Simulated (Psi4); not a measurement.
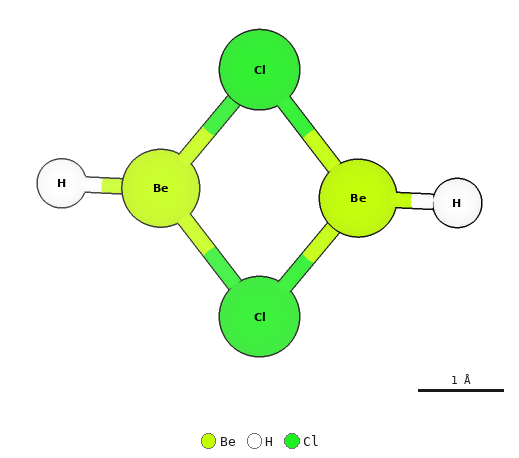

The structure as given in the input (ball-and-stick view, seen at an oblique angle). Sticks mark near contacts. Bond lengths as drawn: Be–Cl 1.95 Å and Be–H 1.28 Å.

**Excited-state calculation, with input and output: Be2H2Cl2 (part 1 of 2)**

System: Be2H2Cl2.
Method: TDA (mPW1PW91)/jun-cc-pVDZ, UKS (Psi4 1.11).

The geometry comes from this level: GFN2-xTB.

The input (job.dat)
```python
memory 1600 mb

molecule mol {
  Be     1.15611555    -0.69428538    -2.00653010
  H      2.29977780    -1.39310610    -4.02044902
  Cl    -0.42103098     2.51254206    -1.11000623
  Be    -1.15467935     0.69386964     2.00649230
  H     -2.30138406     1.39202896     4.01973093
  Cl     0.42120106    -2.51104918     1.11076212
  units bohr
  symmetry c1
}

set {
  basis                   jun-cc-pVDZ
  reference               uks
  scf_type                df
  save_jk                 true
  print                   2
  screening               schwarz
  scf_initial_accelerator adiis
}

from psi4.driver.procrouting.response.scf_response import tdscf_excitations
e_tot, wfn = energy('mpw1pw91', return_wfn=True)
states = tdscf_excitations(wfn, states=6, tda=True)
print_variables()
```

Machine: 1 thread of Intel Xeon (Granite Rapids), 16 GiB of memory available, shared host.

Run as:
```bash
psi4 job.dat job.out -n 1
```

Log
```
Psi4 1.11 release

   => Loading Basis Set <=

    Name: JUN-CC-PVDZ
    Role: ORBITAL
    Keyword: BASIS

         ---------------------------------------------------------
                                   SCF
                              UKS Reference
                        1 Threads,   1525 MiB Core
         ---------------------------------------------------------

  ==> Geometry <==

    Molecular point group: c1
    Full point group: C1

    Geometry (in Bohr), charge = 0, multiplicity = 1:

       Center              X                  Y                   Z               Mass
    ------------   -----------------  -----------------  -----------------  -----------------
         BE           1.155923591697    -0.694811865960    -2.006812039085     9.012183065000
         H            2.299585841697    -1.393632585960    -4.020730959085     1.007825032230
         CL          -0.421222938303     2.512015574040    -1.110288169085    34.968852682000
         BE          -1.154871308303     0.693343154040     2.006210360915     9.012183065000
         H           -2.301576018303     1.391502474040     4.019448990915     1.007825032230
         CL           0.421009101697    -2.511575665960     1.110480180915    34.968852682000

  Running in c1 symmetry.

  Rotational constants: A =      0.39484  B =      0.11151  C =      0.08695 [cm^-1]
  Rotational constants: A =  11837.12536  B =   3342.86850  C =   2606.71916 [MHz]
  Nuclear repulsion =  145.881260986208218

  Charge       = 0
  Multiplicity = 1
  Electrons    = 44
  Nalpha       = 22
  Nbeta        = 22

  ==> Algorithm <==

  SCF Algorithm Type is DF.
  DIIS enabled.
  MOM disabled.
  Fractional occupation disabled.
  Guess Type is SAD.
  Energy threshold   = 1.00e-06
  Density threshold  = 1.00e-06
  Integral threshold = 1.00e-12

  ==> Primary Basis <==

  -AO BASIS SET INFORMATION:
    Name                   = JUN-CC-PVDZ
    Blend                  = JUN-CC-PVDZ
    Total number of shells = 42
    Number of primitives   = 168
    Number of AO           = 94
    Number of SO           = 90
    Maximum AM             = 2
    Spherical Harmonics    = TRUE

  -Contraction Scheme:
    Atom   Type   All Primitives // Shells:
   ------ ------ --------------------------
       1    BE     20s 6p 1d // 4s 3p 1d
       2     H     4s 1p // 2s 1p
       3    CL     35s 16p 1d // 5s 4p 1d
       4    BE     20s 6p 1d // 4s 3p 1d
       5     H     4s 1p // 2s 1p
       6    CL     35s 16p 1d // 5s 4p 1d

  ==> DFT Potential <==

   => LibXC <=

    Version 7.1.2

   => Composite Functional: MPW1PW <=

    mPW1PW Hyb-GGA Exchange-Correlation Functional

    Deriv               =              1
    GGA                 =           TRUE
    Meta                =          FALSE

    Exchange Hybrid     =           TRUE
    MP2 Hybrid          =          FALSE

   => Exchange Functionals <=

    0.7500   mPW91 of Adamo & Barone

   => Exact (HF) Exchange <=

    0.2500               HF

   => Correlation Functionals <=

   => LibXC Density Thresholds  <==

    XC_HYB_GGA_XC_MPW1PW:  1.00E-15

   => XC_HYB_GGA_XC_MPW1PW Functional <=

    mPW1PW
    GGA   =           TRUE
    Meta  =          FALSE
    LRC   =          FALSE
    Alpha =   1.000000E+00
    Omega =   0.000000E+00

   => Molecular Quadrature <=

    Radial Scheme          =       TREUTLER
    Pruning Scheme         =           NONE
    Nuclear Scheme         =       TREUTLER

    Blocking Scheme        =         OCTREE
    BS radius alpha        =              1
    Pruning alpha          =              1
    Radial Points          =             75
    Spherical Points       =            302
    Total Points           =         131319
    Total Blocks           =           1086
    Max Points             =            254
    Max Functions          =             90
    Weights Tolerance      =       1.00E-15

   => Loading Basis Set <=

    Name: (JUN-CC-PVDZ AUX)
    Role: JKFIT
    Keyword: DF_BASIS_SCF

  ==> Integral Setup <==

  DFHelper Memory: AOs need 0.026 GiB; user supplied 0.801 GiB.
  SCF_SUBTYPE=INCORE selected. In-core MEM_DF algorithm will be used.
  Using in-core AOs.

  ==> MemDFJK: Density-Fitted J/K Matrices <==

    J tasked:                   Yes
    K tasked:                   Yes
    wK tasked:                   No
    Memory [MiB]:               819
    Algorithm:                 Core
    Schwarz Cutoff:           1E-12
    Mask sparsity (%):       0.2222
    Fitting Condition:        1E-10

   => Auxiliary Basis Set <=

  -AO BASIS SET INFORMATION:
    Name                   = (JUN-CC-PVDZ AUX)
    Blend                  = DEF2-UNIVERSAL-JKFIT + JUN-CC-PVDZ-JKFIT
    Total number of shells = 130
    Number of primitives   = 142
    Number of AO           = 450
    Number of SO           = 390
    Maximum AM             = 3
    Spherical Harmonics    = TRUE

  -Contraction Scheme:
    Atom   Type   All Primitives // Shells:
   ------ ------ --------------------------
       1    BE     10s 7p 4d 2f // 7s 5p 3d 2f
       2     H     4s 3p 2d // 4s 3p 2d
       3    CL     14s 12p 10d 3f // 14s 12p 10d 3f
       4    BE     10s 7p 4d 2f // 7s 5p 3d 2f
       5     H     4s 3p 2d // 4s 3p 2d
       6    CL     14s 12p 10d 3f // 14s 12p 10d 3f

  Cached 100.0% of DFT collocation blocks in 0.317 [GiB].

  Minimum eigenvalue in the overlap matrix is 1.1843989241E-03.
  Reciprocal condition number of the overlap matrix is 1.4836860751E-04.
    Using symmetric orthogonalization.

  ==> Pre-Iterations <==

  SCF Guess: Superposition of Atomic Densities via on-the-fly atomic UHF (no occupation information).

   -------------------------
    Irrep   Nso     Nmo
   -------------------------
     A         90      90
   -------------------------
    Total      90      90
   -------------------------

  ==> Iterations <==

                           Total Energy        Delta E     RMS |[F,P]|

   @DF-UKS iter SAD:  -950.88979124450532   -9.50890e+02   0.00000e+00
   @DF-UKS iter   1:  -951.18703698035665   -2.97246e-01   4.01772e-03 DIIS/ADIIS
   @DF-UKS iter   2:  -951.23290244463385   -4.58655e-02   2.97509e-03 DIIS/ADIIS
   @DF-UKS iter   3:  -951.27515743731715   -4.22550e-02   3.74316e-04 DIIS/ADIIS
   @DF-UKS iter   4:  -951.27583579805957   -6.78361e-04   8.18605e-05 DIIS
   @DF-UKS iter   5:  -951.27586706393686   -3.12659e-05   1.04157e-05 DIIS
   @DF-UKS iter   6:  -951.27586771291681   -6.48980e-07   4.90504e-07 DIIS
  Energy and wave function converged.

  ==> Post-Iterations <==

   Electrons on quadrature grid:
      Nalpha   =   22.0000027509 ; deviation = 2.751e-06
      Nbeta    =   22.0000027509 ; deviation = 2.751e-06
      Ntotal   =   44.0000055018 ; deviation = 5.502e-06

   @Spin Contamination Metric:   7.815970093E-14
   @S^2 Expected:                0.000000000E+00
   @S^2 Observed:                7.815970093E-14
   @S   Expected:                0.000000000E+00
   @S   Observed:                0.000000000E+00

    Orbital Energies [Eh]
    ---------------------

    Alpha Occupied:

       1A   -101.792533     2A   -101.792446     3A     -9.577018
       4A     -9.576911     5A     -7.309185     6A     -7.309082
       7A     -7.309079     8A     -7.308978     9A     -7.307139
      10A     -7.307037    11A     -4.097022    12A     -4.096906
      13A     -0.914679    14A     -0.880611    15A     -0.497795
      16A     -0.465709    17A     -0.440699    18A     -0.419173
      19A     -0.390285    20A     -0.382241    21A     -0.340308
      22A     -0.316223

    Alpha Virtual:

      23A     -0.025507    24A     -0.016087    25A     -0.005717
      26A      0.001368    27A      0.013819    28A      0.021052
      29A      0.024190    30A      0.027234    31A      0.035584
      32A      0.047846    33A      0.054069    34A      0.063079
      35A      0.075570    36A      0.090501    37A      0.095343
      38A      0.099215    39A      0.099384    40A      0.105998
      41A      0.130770    42A      0.134135    43A      0.167304
      44A      0.196129    45A      0.206568    46A      0.218221
      47A      0.240814    48A      0.250775    49A      0.254958
      50A      0.264733    51A      0.273014    52A      0.290514
      53A      0.356303    54A      0.361973    55A      0.373241
      56A      0.471344    57A      0.482778    58A      0.510769
      59A      0.519997    60A      0.535659    61A      0.538304
      62A      0.601076    63A      0.605879    64A      0.687035
      65A      0.691021    66A      0.722342    67A      0.738979
      68A      0.787799    69A      0.795466    70A      0.839771
      71A      0.847749    72A      0.896842    73A      0.903545
      74A      0.923187    75A      0.931319    76A      0.944711
      77A      0.958884    78A      0.977537    79A      1.158356
      80A      1.200716    81A      1.328351    82A      1.334446
      83A      1.425890    84A      1.427411    85A      1.598599
      86A      1.707412    87A      1.777929    88A      1.806142
      89A      2.116738    90A      2.252772

    Beta Occupied:

       1A   -101.792533     2A   -101.792446     3A     -9.577018
       4A     -9.576911     5A     -7.309185     6A     -7.309082
       7A     -7.309079     8A     -7.308978     9A     -7.307139
      10A     -7.307037    11A     -4.097022    12A     -4.096906
      13A     -0.914679    14A     -0.880611    15A     -0.497795
      16A     -0.465709    17A     -0.440699    18A     -0.419173
      19A     -0.390285    20A     -0.382241    21A     -0.340308
      22A     -0.316223

    Beta Virtual:

      23A     -0.025507    24A     -0.016087    25A     -0.005717
      26A      0.001368    27A      0.013819    28A      0.021052
      29A      0.024190    30A      0.027234    31A      0.035584
      32A      0.047846    33A      0.054069    34A      0.063079
      35A      0.075570    36A      0.090501    37A      0.095343
      38A      0.099215    39A      0.099384    40A      0.105998
      41A      0.130770    42A      0.134135    43A      0.167304
      44A      0.196129    45A      0.206568    46A      0.218221
      47A      0.240814    48A      0.250775    49A      0.254958
      50A      0.264733    51A      0.273014    52A      0.290514
      53A      0.356303    54A      0.361973    55A      0.373241
      56A      0.471344    57A      0.482778    58A      0.510769
      59A      0.519997    60A      0.535659    61A      0.538304
      62A      0.601076    63A      0.605879    64A      0.687035
      65A      0.691021    66A      0.722342    67A      0.738979
      68A      0.787799    69A      0.795466    70A      0.839771
      71A      0.847749    72A      0.896842    73A      0.903545
      74A      0.923187    75A      0.931319    76A      0.944711
      77A      0.958884    78A      0.977537    79A      1.158356
      80A      1.200716    81A      1.328351    82A      1.334446
      83A      1.425890    84A      1.427411    85A      1.598599
      86A      1.707412    87A      1.777929    88A      1.806142
      89A      2.116738    90A      2.252772

    Final Occupation by Irrep:
              A
    DOCC [    22 ]
    SOCC [     0 ]
    NA   [    22 ]
    NB   [    22 ]

  @DF-UKS Final Energy:  -951.27586771291681

   => Energetics <=
```

Cost: the Psi4 run behind this (6 atoms in its input) took 30 s (wall time) on one thread of Intel Xeon 6975P-C (Granite Rapids). The machine was shared with other jobs.
